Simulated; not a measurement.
# CH2FInSi: what the fields show

Input file:

```
crystal:
  periodic: [false, false, false]
  atoms:
    - {symbol: C, position_ang: [-2.093284, -0.568589, -1.392932]}
    - {symbol: F, position_ang: [-4.543178, -1.050852, -2.039697]}
    - {symbol: In, position_ang: [-3.661205, 1.301577, -1.509181]}
    - {symbol: Si, position_ang: [-3.385008, -1.754023, -0.962875]}
    - {symbol: H, position_ang: [-1.163146, -0.531551, -0.807347]}
    - {symbol: H, position_ang: [-1.905733, -0.318501, -2.455967]}
basis:
  gaussian:
    orbitals: def2-TZVPD
hamiltonian:
  xc: {name: PBE0}
output:
  forces: true
  orbitals: {seedname: orbitals}
```

Command:

```sh
dft run input.yaml --threads 2 --pin off --max-ram 4350MiB --events-out events.jsonl --progress --plain --runs-dir runs
```

Geometry: PBE0-D3(BJ)/def2-SVP; core potentials replace the inner electrons of In.

Theory: isolated molecule in a Gaussian basis; Kohn-Sham density functional theory, functional PBE0.

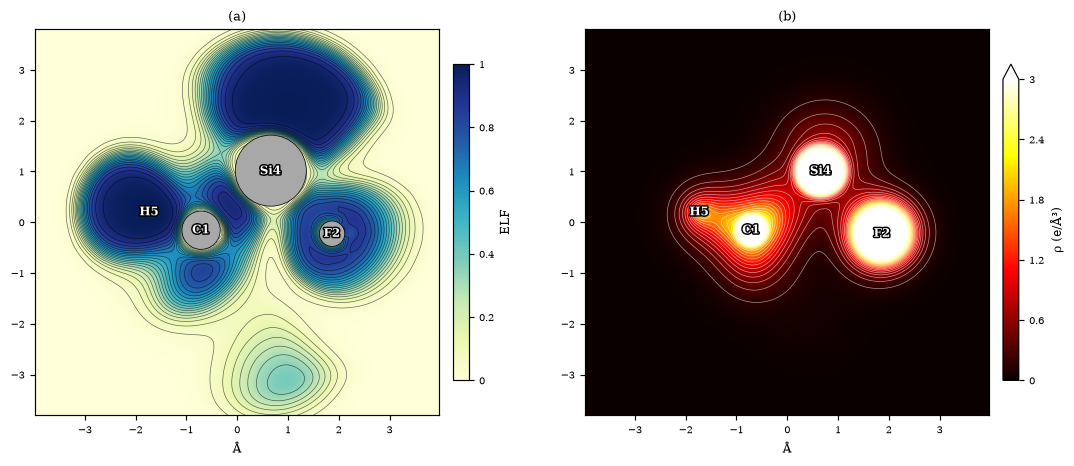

Figure 1. (a) electron localisation function; (b) electron density on the plane of atoms C1, Si4 and F2. Grey discs cover the atomic cores in the ELF map.

Question: What does the map show?

Answer:
- Atoms in the plane: C, F, Si and H.
- Si–F (1.73 Å): the density is about 0.85 e/Å³ at the midpoint; the ELF peaks at about 0.85 in the valence shell of F, 0.5 Å from its nucleus, and is about 0.55 at the midpoint.
- C–Si (1.81 Å): ρ is about 1 e/Å³ halfway; the ELF peaks at about 0.95 between the atoms; localised, covalent bonding.
- C–H (1.10 Å): the density is about 1.9 e/Å³ at the midpoint; the ELF climbs to about 1 towards the hydrogen, as it does in any bond to H: an ordinary covalent bond to hydrogen.
- The ELF also peaks beside F2 and Si4, away from the bonds: lone-pair regions.

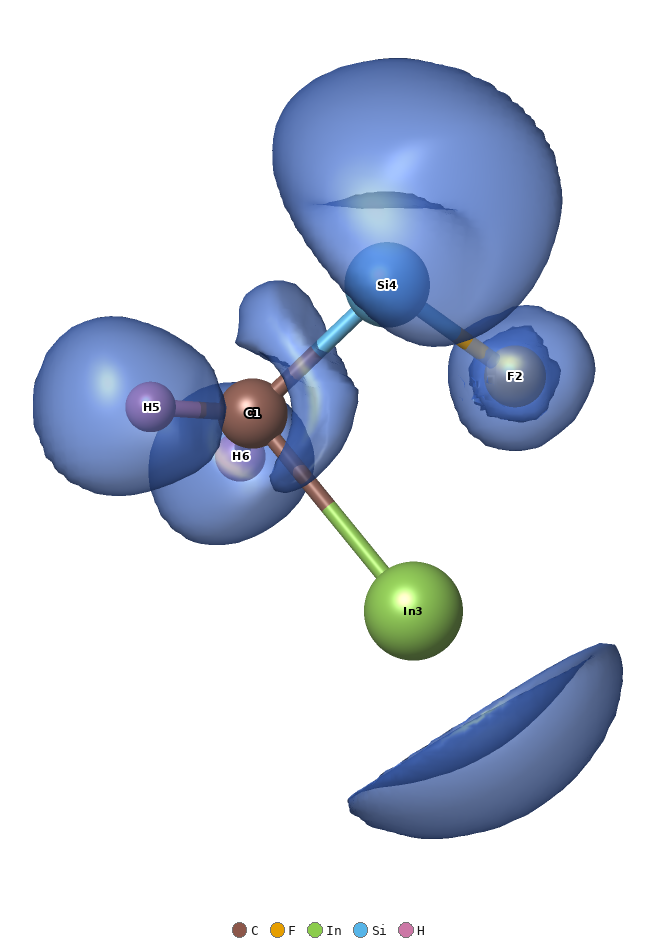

Figure 2. Isosurface of the electron localisation function at 0.8 (blue), seen at a tilt. Only the valence region is drawn (cores and ρ < 0.01 e/Å³ removed).

Question: Identify the bonds, lone pairs and shells in this picture.

Answer: The ELF exceeds this value in one region between bonded C–Si atoms (shared pairs), two regions around hydrogen nuclei, one lobe on In, pointing away from the bonds (lone pairs), one lobe on Si, pointing away from the bonds (lone pairs) and one region wrapped around F (its valence shell).

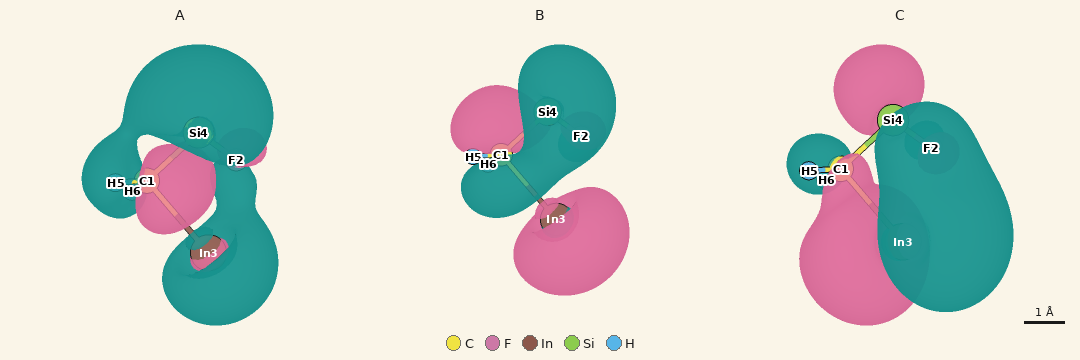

Figure 3. Three frontier orbitals at ±0.06 Å⁻³ᐟ² (teal and pink are the two phases), in no order.

Question: Which picture is the HOMO−1, the HOMO and the LUMO?

Answer: A is the HOMO−1 (−6.87 eV). Its weight (Hirshfeld) is mainly on Si4 (about 55 %), C1 (about 20 %) and In3 (about 15 %). B is the HOMO (−5.82 eV). It lies mainly on Si4 (about 35 %), In3 (about 30 %) and C1 (about 30 %). C is the LUMO (−2.00 eV). Its weight (Hirshfeld) is mainly on In3 (about 70 %), Si4 (about 20 %) and C1 (about 5 %).

Question: What is the HOMO–LUMO gap?

Answer: 3.82 eV between the orbital energies.

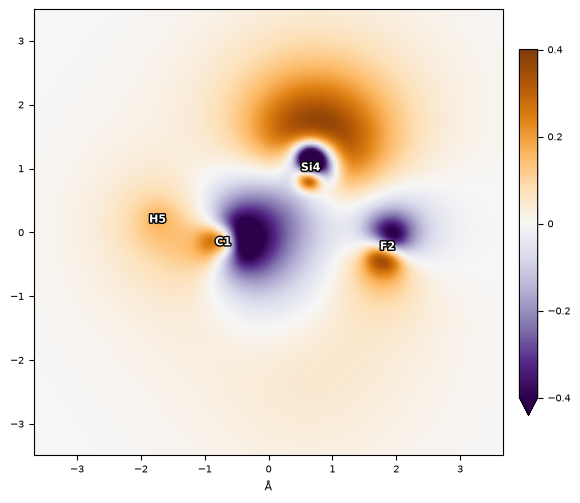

Figure 4. The HOMO−1 on the plane of atoms C1, Si4 and F2 (values in Å⁻³ᐟ²; the overall sign is arbitrary).

Question: What is the character of this orbital?

Answer: It lies mainly on Si4 (about 55 %), C1 (about 20 %) and In3 (about 15 %). Its energy is −6.87 eV.

Cost: the run behind this (6 atoms in its input) needed 3.9 s of wall time on 2 threads of Intel Xeon 6975P-C (Granite Rapids). The host was shared with other jobs. The program was a development build.
